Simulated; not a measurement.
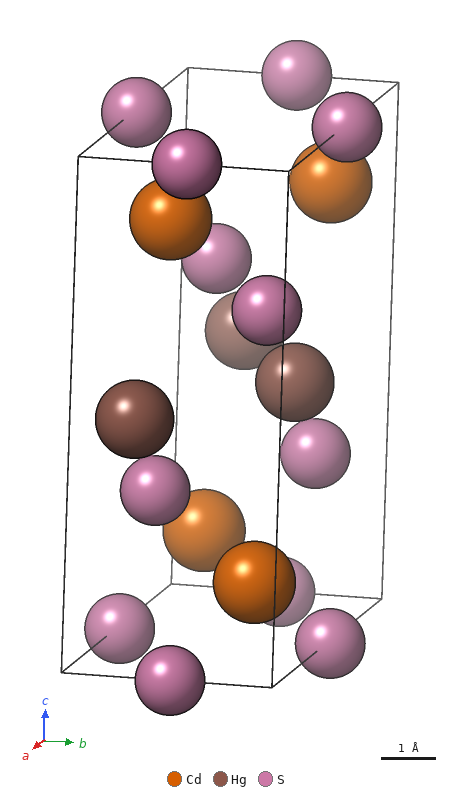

The figure gives a spheres-only picture of the atoms, viewed slightly off an axis. The conventional unit cell is outlined; an atom on or near a face, edge or corner is repeated at each equivalent position.

Cd2HgS3, space group C2 (No. 5), a = 7.246 Å, b = 4.111 Å, c = 9.755 Å, α = 90.00°, β = 96.53°, γ = 90.00°. The initial geometry was a structure type filled with these elements by a generator (whether the compound takes this form wasn't checked). Earlier steps of the study, as a rule a relaxation of our own, may have changed the cell and positions, so they can lie some per cent off the listed ones. It was run through an electronic-structure code as a DFT input.

This one geometry was computed with an electronic-structure code (DFT, plane waves, PAW) at three levels of theory: r2SCAN, PBE and LDA.

### Which level gives the highest pressure at this volume, and what does that say about its equilibrium volume?

Highest: PBE (0.0 GPa), which points to the largest equilibrium volume. Lowest, with the smallest volume: LDA (-5.4 GPa). Levels within 0.5 GPa of each other can't be told apart.

### How does the band gap change with the level of theory?

LDA: a gap of 0.87 eV, indirect; PBE: a gap of 1.04 eV, indirect; r2SCAN: a gap of 1.42 eV, indirect.

### Collect the results in a table.

| level | cutoff (eV) | k-mesh of the run's cell | gap (eV) | pressure (GPa) |
| --- | --- | --- | --- | --- |
| r2SCAN | 500 | 8×8×4 | 1.42 | -1.7 |
| PBE | 420 | 8×8×4 | 1.04 | 0.0 |
| LDA | 420 | 8×8×4 | 0.87 | -5.4 |

Gaps are taken on the k-mesh, the band path or extra points of each run.

Wall time of the runs with 6 atoms in the input: LDA single point, 40 s; PBE single point, 40 s; r2SCAN single point, 57 s. They ran on 4 threads of Intel Xeon 6975P-C (Granite Rapids). Launch command: `dft run input.yaml --threads 4 --pin off --max-ram 8192MiB --backend cpu --events-out ev --progress --plain --runs-dir out`. Each time covers all that its run computed. The hosts were shared, so the times are rough. The program was a development build.
